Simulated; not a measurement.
## Run report: C$_{2}$H$_{6}$OSSi, molecular dynamics (part 1 of 3)

- system: C$_{2}$H$_{6}$OSSi
- method: RKS CAM-B3LYP/6-31G*

It belongs to a series of runs on one base structure; here: dynamics from the highest image of the converged band. Figures and captions count atoms from 1; the log counts them from 0 in places.

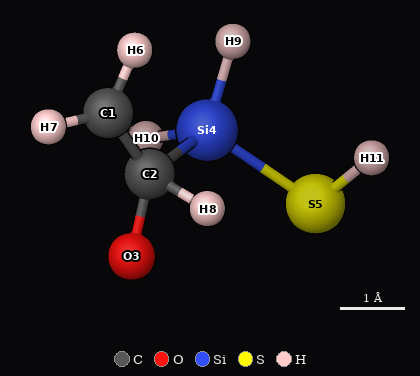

*The input geometry (ball-and-stick view, seen at a tilt; atoms are numbered from 1 in the order of the input).*

Bond lengths as drawn: C–C 1.38 Å, C–H 1.08 to 1.16 Å, C–O 1.34 Å, C–Si 1.94 Å, H–S 1.35 Å, H–Si 1.47 to 1.48 Å and S–Si 2.14 Å.

**Input file**
```yaml
crystal:
  periodic: [false, false, false]
  atoms:
    - { symbol: C, position_ang: [0.331586, 0.364452, 1.786296] }
    - { symbol: C, position_ang: [0.66197, 0.447504, 0.452119] }
    - { symbol: O, position_ang: [1.803617, 0.882343, -0.096139] }
    - { symbol: Si, position_ang: [-0.261062, -0.842849, -0.664591] }
    - { symbol: S, position_ang: [-0.539734, -0.156686, -2.675328] }
    - { symbol: H, position_ang: [-0.680942, 0.123179, 2.089109] }
    - { symbol: H, position_ang: [1.075226, 0.54295, 2.558416] }
    - { symbol: H, position_ang: [0.368786, 1.382661, -0.159477] }
    - { symbol: H, position_ang: [-1.575684, -1.172469, -0.063933] }
    - { symbol: H, position_ang: [0.638436, -2.008293, -0.738782] }
    - { symbol: H, position_ang: [-1.756997, 0.380008, -2.467191] }
basis:
  gaussian: { orbitals: "6-31G*" }
hamiltonian:
  xc: cam_b3lyp
md:
  timestep: 0.5
  n_steps: 200
  ensemble: nve
  temperature: 300.0
  initial_velocities: maxwell_boltzmann
  seed: 6124
```

Run on 2 threads of Intel Xeon (Sapphire Rapids), 16 GiB of memory available, shared host.

Command:
```bash
dft run input.yaml --threads 2 --pin off --max-ram 3072MiB --backend cpu --events-out ev --progress --plain --runs-dir out
```

**What the program printed**
```
Engine: dft, x86_64-unknown-linux-gnu
Functional definition: CAM-B3LYP
  parameter alpha = 0.19
  parameter beta = 0.46
  parameter omega = 0.33/bohr
  parameter ac = 0.81
  exchange = (1 - alpha - beta)*b88_x + beta*b88_x_sr(omega) + alpha*exact_x + beta*exact_x_lr(omega)
  correlation = (1 - ac)*vwn5_c + ac*lyp_c
1017 factors; integrals over basis functions are off by at most 6.7e-4 eV
356 factors; integrals over basis functions are off by at most 8.1e-7 eV
mean field evaluation 1: about -22920.1412 eV, gradient 4.9e1 eV
mean field evaluation 2: about -22902.0529 eV, gradient 1.0e2 eV
mean field evaluation 4: about -22925.1848 eV, gradient 6.5e0 eV
mean field evaluation 8: about -22925.2998 eV, gradient 3.5e-1 eV
mean field evaluation 16: about -22925.3001 eV, gradient 1.3e-4 eV
mean field -22925.30006286 eV, -842.4892379835 hartree, gradient 2.8e-5 eV, S^2 0.000000; 0 other end points of the search recorded, 0 dependent functions left out
the calculation of the forces begins
reference -22925.30018008 eV, -842.4892422914 hartree; 28, 28 occupied and 67, 67 virtual orbitals, 1017 factors
md step     0: t =     0.00 fs  T =   300.0 K  F+E_penalty+E_count = -22925.30006286 eV  E_kin = 0.349002 eV  conserved = -22924.95106086 eV  (32 SCF iters)
these checks for a lower state are left out or cut short: starts, cluster_reference, orbital_swaps, neighbouring_geometries, increment
1017 factors; integrals over basis functions are off by at most 6.6e-4 eV
356 factors; integrals over basis functions are off by at most 8.1e-7 eV
mean field -22925.29085147 eV, -842.4888994713 hartree, gradient 1.4e-5 eV, S^2 0.000000; 0 other end points of the search recorded, 0 dependent functions left out
the calculation of the forces begins
reference -22925.29096865 eV, -842.4889037777 hartree; 28, 28 occupied and 67, 67 virtual orbitals, 1017 factors
md step     1: t =     0.50 fs  T =   292.2 K  F+E_penalty+E_count = -22925.29085147 eV  E_kin = 0.339962 eV  conserved = -22924.95088955 eV  (38 SCF iters)
[... from here on the SCF iterations and repeated set-up lines of each step are left out, up to the last step ...]
md step     2: t =     1.00 fs  T =   270.3 K  F+E_penalty+E_count = -22925.26492589 eV  E_kin = 0.314410 eV  conserved = -22924.95051569 eV  (38 SCF iters)
md step     3: t =     1.50 fs  T =   238.9 K  F+E_penalty+E_count = -22925.22801296 eV  E_kin = 0.277974 eV  conserved = -22924.95003866 eV  (37 SCF iters)
md step     4: t =     2.00 fs  T =   204.5 K  F+E_penalty+E_count = -22925.18752980 eV  E_kin = 0.237961 eV  conserved = -22924.94956911 eV  (38 SCF iters)
md step     5: t =     2.50 fs  T =   173.3 K  F+E_penalty+E_count = -22925.15084001 eV  E_kin = 0.201638 eV  conserved = -22924.94920178 eV  (32 SCF iters)
md step     6: t =     3.00 fs  T =   150.2 K  F+E_penalty+E_count = -22925.12375433 eV  E_kin = 0.174762 eV  conserved = -22924.94899222 eV  (33 SCF iters)
md step     7: t =     3.50 fs  T =   138.1 K  F+E_penalty+E_count = -22925.10963263 eV  E_kin = 0.160683 eV  conserved = -22924.94894935 eV  (33 SCF iters)
md step     8: t =     4.00 fs  T =   137.7 K  F+E_penalty+E_count = -22925.10921087 eV  E_kin = 0.160165 eV  conserved = -22924.94904546 eV  (33 SCF iters)
md step     9: t =     4.50 fs  T =   147.7 K  F+E_penalty+E_count = -22925.12101067 eV  E_kin = 0.171774 eV  conserved = -22924.94923622 eV  (33 SCF iters)
md step    10: t =     5.00 fs  T =   165.5 K  F+E_penalty+E_count = -22925.14203848 eV  E_kin = 0.192562 eV  conserved = -22924.94947666 eV  (38 SCF iters)
md step    11: t =     5.50 fs  T =   188.1 K  F+E_penalty+E_count = -22925.16852551 eV  E_kin = 0.218800 eV  conserved = -22924.94972581 eV  (38 SCF iters)
md step    12: t =     6.00 fs  T =   212.0 K  F+E_penalty+E_count = -22925.19662271 eV  E_kin = 0.246681 eV  conserved = -22924.94994157 eV  (37 SCF iters)
md step    13: t =     6.50 fs  T =   234.7 K  F+E_penalty+E_count = -22925.22310468 eV  E_kin = 0.273030 eV  conserved = -22924.95007457 eV  (37 SCF iters)
md step    14: t =     7.00 fs  T =   254.5 K  F+E_penalty+E_count = -22925.24614140 eV  E_kin = 0.296065 eV  conserved = -22924.95007609 eV  (38 SCF iters)
md step    15: t =     7.50 fs  T =   271.7 K  F+E_penalty+E_count = -22925.26601930 eV  E_kin = 0.316099 eV  conserved = -22924.94992025 eV  (38 SCF iters)
md step    16: t =     8.00 fs  T =   288.7 K  F+E_penalty+E_count = -22925.28546009 eV  E_kin = 0.335823 eV  conserved = -22924.94963753 eV  (38 SCF iters)
md step    17: t =     8.50 fs  T =   309.2 K  F+E_penalty+E_count = -22925.30908043 eV  E_kin = 0.359752 eV  conserved = -22924.94932856 eV  (33 SCF iters)
md step    18: t =     9.00 fs  T =   337.6 K  F+E_penalty+E_count = -22925.34184711 eV  E_kin = 0.392718 eV  conserved = -22924.94912937 eV  (38 SCF iters)
md step    19: t =     9.50 fs  T =   376.4 K  F+E_penalty+E_count = -22925.38707202 eV  E_kin = 0.437935 eV  conserved = -22924.94913691 eV  (39 SCF iters)
md step    20: t =    10.00 fs  T =   426.1 K  F+E_penalty+E_count = -22925.44502540 eV  E_kin = 0.495677 eV  conserved = -22924.94934877 eV  (40 SCF iters)
md step    21: t =    10.50 fs  T =   484.2 K  F+E_penalty+E_count = -22925.51298413 eV  E_kin = 0.563307 eV  conserved = -22924.94967666 eV  (40 SCF iters)
md step    22: t =    11.00 fs  T =   547.1 K  F+E_penalty+E_count = -22925.58651747 eV  E_kin = 0.636501 eV  conserved = -22924.95001655 eV  (40 SCF iters)
md step    23: t =    11.50 fs  T =   610.9 K  F+E_penalty+E_count = -22925.66100344 eV  E_kin = 0.710693 eV  conserved = -22924.95031067 eV  (40 SCF iters)
md step    24: t =    12.00 fs  T =   672.1 K  F+E_penalty+E_count = -22925.73247774 eV  E_kin = 0.781921 eV  conserved = -22924.95055723 eV  (40 SCF iters)
md step    25: t =    12.50 fs  T =   728.0 K  F+E_penalty+E_count = -22925.79766964 eV  E_kin = 0.846894 eV  conserved = -22924.95077561 eV  (40 SCF iters)
md step    26: t =    13.00 fs  T =   776.0 K  F+E_penalty+E_count = -22925.85370154 eV  E_kin = 0.902730 eV  conserved = -22924.95097183 eV  (40 SCF iters)
md step    27: t =    13.50 fs  T =   813.9 K  F+E_penalty+E_count = -22925.89797511 eV  E_kin = 0.946848 eV  conserved = -22924.95112715 eV  (40 SCF iters)
md step    28: t =    14.00 fs  T =   840.0 K  F+E_penalty+E_count = -22925.92843422 eV  E_kin = 0.977227 eV  conserved = -22924.95120758 eV  (39 SCF iters)
md step    29: t =    14.50 fs  T =   853.5 K  F+E_penalty+E_count = -22925.94405533 eV  E_kin = 0.992867 eV  conserved = -22924.95118817 eV  (38 SCF iters)
md step    30: t =    15.00 fs  T =   854.6 K  F+E_penalty+E_count = -22925.94525170 eV  E_kin = 0.994189 eV  conserved = -22924.95106266 eV  (37 SCF iters)
md step    31: t =    15.50 fs  T =   845.1 K  F+E_penalty+E_count = -22925.93399012 eV  E_kin = 0.983142 eV  conserved = -22924.95084844 eV  (35 SCF iters)
md step    32: t =    16.00 fs  T =   827.8 K  F+E_penalty+E_count = -22925.91356512 eV  E_kin = 0.962988 eV  conserved = -22924.95057690 eV  (35 SCF iters)
md step    33: t =    16.50 fs  T =   806.2 K  F+E_penalty+E_count = -22925.88813824 eV  E_kin = 0.937853 eV  conserved = -22924.95028522 eV  (36 SCF iters)
md step    34: t =    17.00 fs  T =   784.1 K  F+E_penalty+E_count = -22925.86217877 eV  E_kin = 0.912171 eV  conserved = -22924.95000825 eV  (35 SCF iters)
md step    35: t =    17.50 fs  T =   765.2 K  F+E_penalty+E_count = -22925.83992101 eV  E_kin = 0.890145 eV  conserved = -22924.94977641 eV  (32 SCF iters)
md step    36: t =    18.00 fs  T =   752.4 K  F+E_penalty+E_count = -22925.82489176 eV  E_kin = 0.875279 eV  conserved = -22924.94961313 eV  (35 SCF iters)
md step    37: t =    18.50 fs  T =   747.9 K  F+E_penalty+E_count = -22925.81954031 eV  E_kin = 0.870006 eV  conserved = -22924.94953441 eV  (34 SCF iters)
md step    38: t =    19.00 fs  T =   752.5 K  F+E_penalty+E_count = -22925.82499036 eV  E_kin = 0.875443 eV  conserved = -22924.94954712 eV  (34 SCF iters)
md step    39: t =    19.50 fs  T =   766.1 K  F+E_penalty+E_count = -22925.84093773 eV  E_kin = 0.891288 eV  conserved = -22924.94964941 eV  (34 SCF iters)
md step    40: t =    20.00 fs  T =   787.3 K  F+E_penalty+E_count = -22925.86570293 eV  E_kin = 0.915875 eV  conserved = -22924.94982803 eV  (34 SCF iters)
md step    41: t =    20.50 fs  T =   813.5 K  F+E_penalty+E_count = -22925.89644757 eV  E_kin = 0.946385 eV  conserved = -22924.95006275 eV  (34 SCF iters)
md step    42: t =    21.00 fs  T =   841.7 K  F+E_penalty+E_count = -22925.92951745 eV  E_kin = 0.979189 eV  conserved = -22924.95032812 eV  (34 SCF iters)
md step    43: t =    21.50 fs  T =   868.4 K  F+E_penalty+E_count = -22925.96086553 eV  E_kin = 1.010267 eV  conserved = -22924.95059806 eV  (33 SCF iters)
md step    44: t =    22.00 fs  T =   890.2 K  F+E_penalty+E_count = -22925.98648924 eV  E_kin = 1.035641 eV  conserved = -22924.95084792 eV  (34 SCF iters)
md step    45: t =    22.50 fs  T =   904.1 K  F+E_penalty+E_count = -22926.00283911 eV  E_kin = 1.051785 eV  conserved = -22924.95105436 eV  (34 SCF iters)
md step    46: t =    23.00 fs  T =   907.7 K  F+E_penalty+E_count = -22926.00719193 eV  E_kin = 1.055997 eV  conserved = -22924.95119534 eV  (33 SCF iters)
md step    47: t =    23.50 fs  T =   899.8 K  F+E_penalty+E_count = -22925.99799568 eV  E_kin = 1.046750 eV  conserved = -22924.95124586 eV  (33 SCF iters)
md step    48: t =    24.00 fs  T =   880.2 K  F+E_penalty+E_count = -22925.97520027 eV  E_kin = 1.024012 eV  conserved = -22924.95118825 eV  (34 SCF iters)
md step    49: t =    24.50 fs  T =   850.5 K  F+E_penalty+E_count = -22925.94048769 eV  E_kin = 0.989473 eV  conserved = -22924.95101441 eV  (33 SCF iters)
md step    50: t =    25.00 fs  T =   813.7 K  F+E_penalty+E_count = -22925.89730192 eV  E_kin = 0.946561 eV  conserved = -22924.95074047 eV  (34 SCF iters)
md step    51: t =    25.50 fs  T =   773.7 K  F+E_penalty+E_count = -22925.85053985 eV  E_kin = 0.900134 eV  conserved = -22924.95040625 eV  (34 SCF iters)
md step    52: t =    26.00 fs  T =   735.7 K  F+E_penalty+E_count = -22925.80589018 eV  E_kin = 0.855822 eV  conserved = -22924.95006786 eV  (34 SCF iters)
md step    53: t =    26.50 fs  T =   704.1 K  F+E_penalty+E_count = -22925.76892894 eV  E_kin = 0.819141 eV  conserved = -22924.94978767 eV  (34 SCF iters)
md step    54: t =    27.00 fs  T =   683.0 K  F+E_penalty+E_count = -22925.74414753 eV  E_kin = 0.794525 eV  conserved = -22924.94962222 eV  (31 SCF iters)
md step    55: t =    27.50 fs  T =   674.3 K  F+E_penalty+E_count = -22925.73408571 eV  E_kin = 0.784471 eV  conserved = -22924.94961436 eV  (34 SCF iters)
md step    56: t =    28.00 fs  T =   678.2 K  F+E_penalty+E_count = -22925.73871194 eV  E_kin = 0.788929 eV  conserved = -22924.94978311 eV  (34 SCF iters)
md step    57: t =    28.50 fs  T =   692.1 K  F+E_penalty+E_count = -22925.75520208 eV  E_kin = 0.805090 eV  conserved = -22924.95011176 eV  (34 SCF iters)
md step    58: t =    29.00 fs  T =   711.5 K  F+E_penalty+E_count = -22925.77825996 eV  E_kin = 0.827716 eV  conserved = -22924.95054389 eV  (34 SCF iters)
md step    59: t =    29.50 fs  T =   730.7 K  F+E_penalty+E_count = -22925.80102647 eV  E_kin = 0.850035 eV  conserved = -22924.95099106 eV  (34 SCF iters)
md step    60: t =    30.00 fs  T =   743.6 K  F+E_penalty+E_count = -22925.81643447 eV  E_kin = 0.865077 eV  conserved = -22924.95135713 eV  (34 SCF iters)
md step    61: t =    30.50 fs  T =   745.3 K  F+E_penalty+E_count = -22925.81866011 eV  E_kin = 0.867093 eV  conserved = -22924.95156666 eV  (34 SCF iters)
md step    62: t =    31.00 fs  T =   733.0 K  F+E_penalty+E_count = -22925.80426870 eV  E_kin = 0.852687 eV  conserved = -22924.95158170 eV  (34 SCF iters)
md step    63: t =    31.50 fs  T =   706.1 K  F+E_penalty+E_count = -22925.77279449 eV  E_kin = 0.821388 eV  conserved = -22924.95140642 eV  (34 SCF iters)
md step    64: t =    32.00 fs  T =   666.7 K  F+E_penalty+E_count = -22925.72670092 eV  E_kin = 0.775624 eV  conserved = -22924.95107726 eV  (34 SCF iters)
md step    65: t =    32.50 fs  T =   619.1 K  F+E_penalty+E_count = -22925.67085049 eV  E_kin = 0.720202 eV  conserved = -22924.95064818 eV  (33 SCF iters)
md step    66: t =    33.00 fs  T =   568.6 K  F+E_penalty+E_count = -22925.61168180 eV  E_kin = 0.661501 eV  conserved = -22924.95018090 eV  (34 SCF iters)
md step    67: t =    33.50 fs  T =   521.4 K  F+E_penalty+E_count = -22925.55625704 eV  E_kin = 0.606520 eV  conserved = -22924.94973712 eV  (34 SCF iters)
md step    68: t =    34.00 fs  T =   483.0 K  F+E_penalty+E_count = -22925.51129556 eV  E_kin = 0.561920 eV  conserved = -22924.94937548 eV  (34 SCF iters)
md step    69: t =    34.50 fs  T =   458.3 K  F+E_penalty+E_count = -22925.48226357 eV  E_kin = 0.533119 eV  conserved = -22924.94914481 eV  (34 SCF iters)
md step    70: t =    35.00 fs  T =   450.0 K  F+E_penalty+E_count = -22925.47261164 eV  E_kin = 0.523534 eV  conserved = -22924.94907762 eV  (34 SCF iters)
md step    71: t =    35.50 fs  T =   459.1 K  F+E_penalty+E_count = -22925.48327894 eV  E_kin = 0.534098 eV  conserved = -22924.94918054 eV  (34 SCF iters)
md step    72: t =    36.00 fs  T =   484.1 K  F+E_penalty+E_count = -22925.51260020 eV  E_kin = 0.563172 eV  conserved = -22924.94942866 eV  (34 SCF iters)
md step    73: t =    36.50 fs  T =   521.7 K  F+E_penalty+E_count = -22925.55669064 eV  E_kin = 0.606923 eV  conserved = -22924.94976802 eV  (30 SCF iters)
md step    74: t =    37.00 fs  T =   567.4 K  F+E_penalty+E_count = -22925.61026053 eV  E_kin = 0.660130 eV  conserved = -22924.95013021 eV  (33 SCF iters)
md step    75: t =    37.50 fs  T =   616.5 K  F+E_penalty+E_count = -22925.66765963 eV  E_kin = 0.717211 eV  conserved = -22924.95044894 eV  (34 SCF iters)
md step    76: t =    38.00 fs  T =   664.6 K  F+E_penalty+E_count = -22925.72387838 eV  E_kin = 0.773199 eV  conserved = -22924.95067980 eV  (34 SCF iters)
md step    77: t =    38.50 fs  T =   708.7 K  F+E_penalty+E_count = -22925.77522925 eV  E_kin = 0.824419 eV  conserved = -22924.95081016 eV  (34 SCF iters)
md step    78: t =    39.00 fs  T =   746.7 K  F+E_penalty+E_count = -22925.81954914 eV  E_kin = 0.868691 eV  conserved = -22924.95085816 eV  (34 SCF iters)
md step    79: t =    39.50 fs  T =   778.0 K  F+E_penalty+E_count = -22925.85592902 eV  E_kin = 0.905065 eV  conserved = -22924.95086398 eV  (34 SCF iters)
md step    80: t =    40.00 fs  T =   802.2 K  F+E_penalty+E_count = -22925.88412503 eV  E_kin = 0.933254 eV  conserved = -22924.95087081 eV  (33 SCF iters)
md step    81: t =    40.50 fs  T =   819.2 K  F+E_penalty+E_count = -22925.90391295 eV  E_kin = 0.953002 eV  conserved = -22924.95091067 eV  (33 SCF iters)
md step    82: t =    41.00 fs  T =   828.3 K  F+E_penalty+E_count = -22925.91462616 eV  E_kin = 0.963635 eV  conserved = -22924.95099093 eV  (34 SCF iters)
md step    83: t =    41.50 fs  T =   828.6 K  F+E_penalty+E_count = -22925.91504381 eV  E_kin = 0.963948 eV  conserved = -22924.95109563 eV  (34 SCF iters)
md step    84: t =    42.00 fs  T =   818.7 K  F+E_penalty+E_count = -22925.90363638 eV  E_kin = 0.952443 eV  conserved = -22924.95119319 eV  (34 SCF iters)
md step    85: t =    42.50 fs  T =   797.5 K  F+E_penalty+E_count = -22925.87905915 eV  E_kin = 0.927812 eV  conserved = -22924.95124700 eV  (35 SCF iters)
md step    86: t =    43.00 fs  T =   764.6 K  F+E_penalty+E_count = -22925.84072755 eV  E_kin = 0.889502 eV  conserved = -22924.95122548 eV  (35 SCF iters)
md step    87: t =    43.50 fs  T =   720.5 K  F+E_penalty+E_count = -22925.78932543 eV  E_kin = 0.838221 eV  conserved = -22924.95110403 eV  (35 SCF iters)
md step    88: t =    44.00 fs  T =   667.3 K  F+E_penalty+E_count = -22925.72718701 eV  E_kin = 0.776320 eV  conserved = -22924.95086680 eV  (35 SCF iters)
md step    89: t =    44.50 fs  T =   608.6 K  F+E_penalty+E_count = -22925.65855677 eV  E_kin = 0.708058 eV  conserved = -22924.95049873 eV  (35 SCF iters)
md step    90: t =    45.00 fs  T =   550.0 K  F+E_penalty+E_count = -22925.58977735 eV  E_kin = 0.639785 eV  conserved = -22924.94999262 eV  (36 SCF iters)
md step    91: t =    45.50 fs  T =   498.5 K  F+E_penalty+E_count = -22925.52931703 eV  E_kin = 0.579948 eV  conserved = -22924.94936876 eV  (32 SCF iters)
md step    92: t =    46.00 fs  T =   463.0 K  F+E_penalty+E_count = -22925.48733344 eV  E_kin = 0.538625 eV  conserved = -22924.94870853 eV  (37 SCF iters)
md step    93: t =    46.50 fs  T =   452.2 K  F+E_penalty+E_count = -22925.47429289 eV  E_kin = 0.526115 eV  conserved = -22924.94817775 eV  (36 SCF iters)
md step    94: t =    47.00 fs  T =   473.1 K  F+E_penalty+E_count = -22925.49839222 eV  E_kin = 0.550403 eV  conserved = -22924.94798947 eV  (37 SCF iters)
md step    95: t =    47.50 fs  T =   527.9 K  F+E_penalty+E_count = -22925.56239050 eV  E_kin = 0.614095 eV  conserved = -22924.94829593 eV  (35 SCF iters)
md step    96: t =    48.00 fs  T =   612.3 K  F+E_penalty+E_count = -22925.66143579 eV  E_kin = 0.712361 eV  conserved = -22924.94907485 eV  (35 SCF iters)
md step    97: t =    48.50 fs  T =   716.4 K  F+E_penalty+E_count = -22925.78348162 eV  E_kin = 0.833367 eV  conserved = -22924.95011465 eV  (35 SCF iters)
md step    98: t =    49.00 fs  T =   826.4 K  F+E_penalty+E_count = -22925.91245952 eV  E_kin = 0.961337 eV  conserved = -22924.95112288 eV  (36 SCF iters)
md step    99: t =    49.50 fs  T =   929.0 K  F+E_penalty+E_count = -22926.03264000 eV  E_kin = 1.080769 eV  conserved = -22924.95187067 eV  (36 SCF iters)
md step   100: t =    50.00 fs  T =  1014.2 K  F+E_penalty+E_count = -22926.13211568 eV  E_kin = 1.179850 eV  conserved = -22924.95226584 eV  (35 SCF iters)
md step   101: t =    50.50 fs  T =  1076.2 K  F+E_penalty+E_count = -22926.20429312 eV  E_kin = 1.251955 eV  conserved = -22924.95233818 eV  (36 SCF iters)
md step   102: t =    51.00 fs  T =  1113.5 K  F+E_penalty+E_count = -22926.24754887 eV  E_kin = 1.295367 eV  conserved = -22924.95218194 eV  (34 SCF iters)
md step   103: t =    51.50 fs  T =  1127.8 K  F+E_penalty+E_count = -22926.26387251 eV  E_kin = 1.311970 eV  conserved = -22924.95190228 eV  (34 SCF iters)
md step   104: t =    52.00 fs  T =  1122.4 K  F+E_penalty+E_count = -22926.25730664 eV  E_kin = 1.305727 eV  conserved = -22924.95157987 eV  (35 SCF iters)
md step   105: t =    52.50 fs  T =  1101.5 K  F+E_penalty+E_count = -22926.23269893 eV  E_kin = 1.281435 eV  conserved = -22924.95126359 eV  (36 SCF iters)
```

The CAM-B3LYP/6-31G* dynamics run behind this (11 atoms in its input) took 8.1 min of wall time on 2 threads of Intel Xeon Platinum 8488C (Sapphire Rapids). The machine was shared with other jobs. The program was a development build.
